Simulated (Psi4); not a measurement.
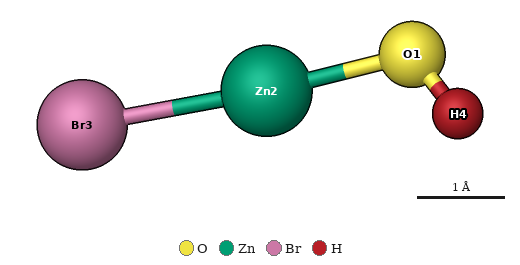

The input geometry (ball-and-stick view, seen at an oblique angle; atoms are numbered from 1 in the order of the input). Sticks mark near contacts.

**Single-point calculation of ZnHBrO**

ZnHBrO, computed with PBE/def2-TZVP, RKS (Psi4 1.11).

The geometry comes from this level: PBE0-D4/def2-TZVP.

## Log
```
Psi4 1.11 release

   => Loading Basis Set <=

    Name: DEF2-TZVP
    Role: ORBITAL
    Keyword: BASIS

         ---------------------------------------------------------
                                   SCF
                              RKS Reference
                        1 Threads,   1525 MiB Core
         ---------------------------------------------------------

  ==> Geometry <==

    Molecular point group: c1
    Full point group: C1

    Geometry (in Angstrom), charge = 0, multiplicity = 1:

       Center              X                  Y                   Z               Mass
    ------------   -----------------  -----------------  -----------------  -----------------
         O           -1.944330759104     1.546571228575    -0.986428231605    15.994914619570
         ZN          -0.672130759104     0.489371228575    -0.359128231605    63.929142010000
         BR           0.970869240896    -0.724528771425     0.511671768395    78.918337600000
         H           -2.531430759104     1.147271228575    -1.630928231605     1.007825032230

  Running in c1 symmetry.

  Rotational constants: A =     23.75389  B =      0.05387  C =      0.05374 [cm^-1]
  Rotational constants: A = 712123.71433  B =   1614.85002  C =   1611.19639 [MHz]
  Nuclear repulsion =  374.445156397024505

  Charge       = 0
  Multiplicity = 1
  Electrons    = 74
  Nalpha       = 37
  Nbeta        = 37

  ==> Algorithm <==

  SCF Algorithm Type is DF.
  DIIS enabled.
  MOM disabled.
  Fractional occupation disabled.
  Guess Type is SAD.
  Energy threshold   = 1.00e-06
  Density threshold  = 1.00e-06
  Integral threshold = 1.00e-12

  ==> Primary Basis <==

  Basis Set: DEF2-TZVP
    Blend: DEF2-TZVP
    Number of shells: 47
    Number of basis functions: 133
    Number of Cartesian functions: 152
    Spherical Harmonics?: true
    Max angular momentum: 3

  ==> DFT Potential <==

   => LibXC <=

    Version 7.1.2

   => Composite Functional: PBE <=

    PBE GGA Exchange-Correlation Functional

    Deriv               =              1
    GGA                 =           TRUE
    Meta                =          FALSE

    Exchange Hybrid     =          FALSE
    MP2 Hybrid          =          FALSE

   => Exchange Functionals <=

    1.0000     XC_GGA_X_PBE

   => Correlation Functionals <=

    1.0000     XC_GGA_C_PBE

   => LibXC Density Thresholds  <==

    XC_GGA_C_PBE:  1.00E-12
    XC_GGA_X_PBE:  1.00E-15

   => Molecular Quadrature <=

    Radial Scheme          =       TREUTLER
    Pruning Scheme         =           NONE
    Nuclear Scheme         =       TREUTLER

    Blocking Scheme        =         OCTREE
    BS radius alpha        =              1
    Pruning alpha          =              1
    Radial Points          =             75
    Spherical Points       =            302
    Total Points           =          86949
    Total Blocks           =            725
    Max Points             =            256
    Max Functions          =            126
    Weights Tolerance      =       1.00E-15

   => Loading Basis Set <=

    Name: (DEF2-TZVP AUX)
    Role: JKFIT
    Keyword: DF_BASIS_SCF

  ==> Integral Setup <==

  DFHelper Memory: AOs need 0.085 GiB; user supplied 0.903 GiB.
  SCF_SUBTYPE=INCORE selected. In-core MEM_DF algorithm will be used.
  Using in-core AOs.

  ==> MemDFJK: Density-Fitted J/K Matrices <==

    J tasked:                   Yes
    K tasked:                    No
    wK tasked:                   No
    Memory [MiB]:               924
    Algorithm:                 Core
    Schwarz Cutoff:           1E-12
    Mask sparsity (%):       6.7387
    Fitting Condition:        1E-10

   => Auxiliary Basis Set <=

  Basis Set: (DEF2-TZVP AUX)
    Blend: DEF2-UNIVERSAL-JKFIT
    Number of shells: 149
    Number of basis functions: 625
    Number of Cartesian functions: 861
    Spherical Harmonics?: true
    Max angular momentum: 6

  Cached 100.0% of DFT collocation blocks in 0.215 [GiB].

  Minimum eigenvalue in the overlap matrix is 4.5002983882E-03.
  Reciprocal condition number of the overlap matrix is 8.7150908203E-04.
    Using symmetric orthogonalization.

  ==> Pre-Iterations <==

  SCF Guess: Superposition of Atomic Densities via on-the-fly atomic UHF (no occupation information).

   -------------------------
    Irrep   Nso     Nmo
   -------------------------
     A        133     133
   -------------------------
    Total     133     133
   -------------------------

  ==> Iterations <==

                           Total Energy        Delta E     RMS |[F,P]|

   @DF-RKS iter SAD: -4424.69709512184272   -4.42470e+03   0.00000e+00
   @DF-RKS iter   1: -4425.41374178180922   -7.16647e-01   3.47066e-02 DIIS/ADIIS
   @DF-RKS iter   2: -4375.98600679848732    4.94277e+01   7.60368e-02 DIIS/ADIIS
   @DF-RKS iter   3: -4427.79589621917876   -5.18099e+01   1.70921e-02 DIIS/ADIIS
   @DF-RKS iter   4: -4428.08457562648437   -2.88679e-01   1.00858e-02 DIIS/ADIIS
   @DF-RKS iter   5: -4428.73839313557346   -6.53818e-01   1.59492e-03 DIIS/ADIIS
   @DF-RKS iter   6: -4428.74802676393847   -9.63363e-03   9.06698e-04 DIIS/ADIIS
   @DF-RKS iter   7: -4428.75350244830042   -5.47568e-03   4.34459e-04 DIIS/ADIIS
   @DF-RKS iter   8: -4428.75524842933009   -1.74598e-03   8.79258e-05 DIIS
   @DF-RKS iter   9: -4428.75527562361003   -2.71943e-05   1.86673e-05 DIIS
   @DF-RKS iter  10: -4428.75527822268850   -2.59908e-06   3.37090e-06 DIIS
   @DF-RKS iter  11: -4428.75527829003659   -6.73481e-08   7.59880e-07 DIIS
  Energy and wave function converged.

  ==> Post-Iterations <==

   Electrons on quadrature grid:
      Ntotal   =   73.9999995889 ; deviation = -4.111e-07

    Orbital Energies [Eh]
    ---------------------

    Doubly Occupied:

       1A   -481.008432     2A   -345.747830     3A    -61.813454
       4A    -55.726635     5A    -55.724359     6A    -55.724311
       7A    -41.702727     8A    -36.770805     9A    -36.770222
      10A    -36.767848    11A    -18.747947    12A     -8.408505
      13A     -6.282772    14A     -6.275870    15A     -6.275731
      16A     -4.667839    17A     -3.102383    18A     -3.101001
      19A     -3.097676    20A     -2.485314    21A     -2.483409
      22A     -2.483308    23A     -2.478179    24A     -2.478142
      25A     -0.887742    26A     -0.702289    27A     -0.494574
      28A     -0.465839    29A     -0.463774    30A     -0.460059
      31A     -0.460055    32A     -0.397025    33A     -0.333938
      34A     -0.291527    35A     -0.274683    36A     -0.267295
      37A     -0.254288

    Virtual:

      38A     -0.085121    39A     -0.033250    40A     -0.025735
      41A      0.025436    42A      0.066929    43A      0.105195
      44A      0.136244    45A      0.143134    46A      0.179908
      47A      0.181762    48A      0.188368    49A      0.238936
      50A      0.246827    51A      0.260958    52A      0.261304
      53A      0.307209    54A      0.310921    55A      0.315331
      56A      0.374610    57A      0.446171    58A      0.464576
      59A      0.474814    60A      0.499997    61A      0.558029
      62A      0.587754    63A      0.632546    64A      0.693913
      65A      0.875441    66A      1.045345    67A      1.047798
      68A      1.100337    69A      1.102534    70A      1.140529
      71A      1.214290    72A      1.286365    73A      1.289411
      74A      1.337245    75A      1.385745    76A      1.387953
      77A      1.429456    78A      1.451888    79A      1.452849
      80A      1.454667    81A      1.454668    82A      1.471879
      83A      1.545952    84A      1.548602    85A      1.549263
      86A      1.582616    87A      1.651761    88A      1.713718
      89A      1.758495    90A      1.945293    91A      2.025902
      92A      2.117985    93A      2.189958    94A      2.204054
      95A      2.250050    96A      2.406853    97A      2.553245
      98A      2.562093    99A      2.719519   100A      3.102221
     101A      3.663655   102A      3.838974   103A      3.883973
     104A      3.885124   105A      3.971118   106A      3.976524
     107A      4.180202   108A      4.593870   109A      4.599303
     110A      4.682494   111A      4.717690   112A      5.006070
     113A      5.026098   114A      5.094365   115A      5.096239
     116A      5.267118   117A      5.281794   118A      5.325748
     119A      6.040562   120A      6.149335   121A      6.199898
     122A      6.209622   123A      6.241820   124A      6.323862
     125A      6.323889   126A      6.326488   127A      6.330455
     128A      6.398621   129A      6.407509   130A      6.768976
     131A      6.860083   132A      7.247415   133A     42.898515

    Final Occupation by Irrep:
              A
    DOCC [    37 ]
    NA   [    37 ]
    NB   [    37 ]

  @DF-RKS Final Energy: -4428.75527829003659

   => Energetics <=

    Nuclear Repulsion Energy =            374.4451563970245047
    One-Electron Energy =               -6915.2362567626796590
    Two-Electron Energy =                2282.7222982797939039
    DFT Exchange-Correlation Energy =    -170.6864762041748236
    Empirical Dispersion Energy =           0.0000000000000000
    VV10 Nonlocal Energy =                  0.0000000000000000
    Total Energy =                      -4428.7552782900365855

Computation Completed

Properties will be evaluated at   0.000000,   0.000000,   0.000000 [a0]

Properties computed using the SCF density matrix

 Multipole Moments:

 ------------------------------------------------------------------------------------
     Multipole            Electronic (a.u.)      Nuclear  (a.u.)        Total (a.u.)
 ------------------------------------------------------------------------------------

 L = 1.  Multiply by 2.5417464519 to convert [e a0] to [Debye]
 Dipole X            :          7.7024698           -8.0683296           -0.3658599
 Dipole Y            :         -5.6067861            5.3714915           -0.2352945
 Dipole Z            :          4.1158336           -4.5120785           -0.3962449
 Magnitude           :                                                    0.5884105

 ------------------------------------------------------------------------------------

	total time  =          4 seconds =       0.07 minutes

    Psi4 run time: 0:00:04.30
```

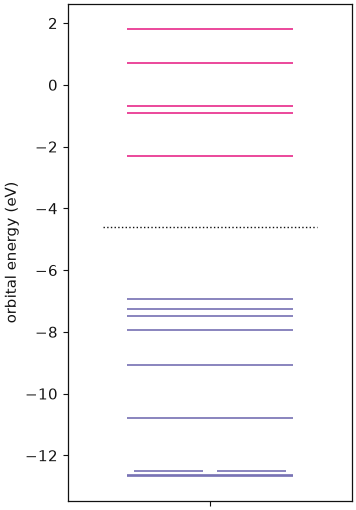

Orbital energies near the frontier; the dotted line parts filled from empty levels, and levels within 0.02 eV of each other stand side by side. Highest filled −6.92 eV, lowest empty −2.32 eV, 4.60 eV apart.

This output came from the following input.

## Input (job.dat)
```
memory 1600 mb

molecule geom {
  0 1
  O     -0.886200     0.916800    -0.375300
  Zn     0.386000    -0.140400     0.252000
  Br     2.029000    -1.354300     1.122800
  H     -1.473300     0.517500    -1.019800
  units angstrom
  symmetry c1
}

set basis def2-TZVP
set scf_type df

e, wfn = energy('pbe', return_wfn=True)
```

Launched with:
```bash
psi4 -i job.dat -o job.out -n 1
```

## Results in brief

| quantity | value |
| --- | --- |
| outcome | converged |
| total energy | −4428.755278 hartree |
| basis functions | 133 |
| HOMO | −6.92 eV |
| LUMO | −2.32 eV |
| dipole moment | 1.50 D |
| hardware | 1 thread of Intel Xeon (Sapphire Rapids), 16 GiB of memory available, shared host |
| wall time | 5.4 s |
| peak memory | 0.53 GiB |
